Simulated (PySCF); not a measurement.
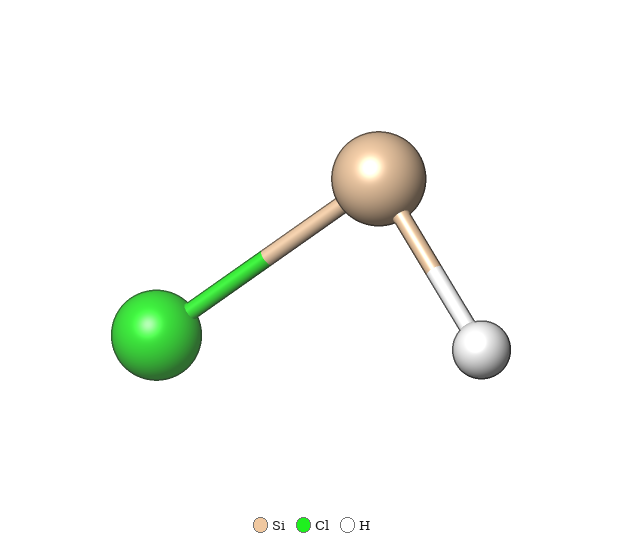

The geometry was computed by an optimisation with PBE0-D4/def2-TZVP. No frequency run is at hand to confirm it as a minimum. Method: RHF-CCSD(T), frozen core/def2-TZVPP, density fitting (PySCF 2.14.0).

### Give the T1 diagnostic at this level.

0.013.

Cost: a run of the CCSD(T)/def2-TZVPP calculation behind this (3 atoms in its input) took 59 s (wall time) on 4 threads of Intel Xeon Platinum 8488C. The host was shared with other jobs, which can slow a run.
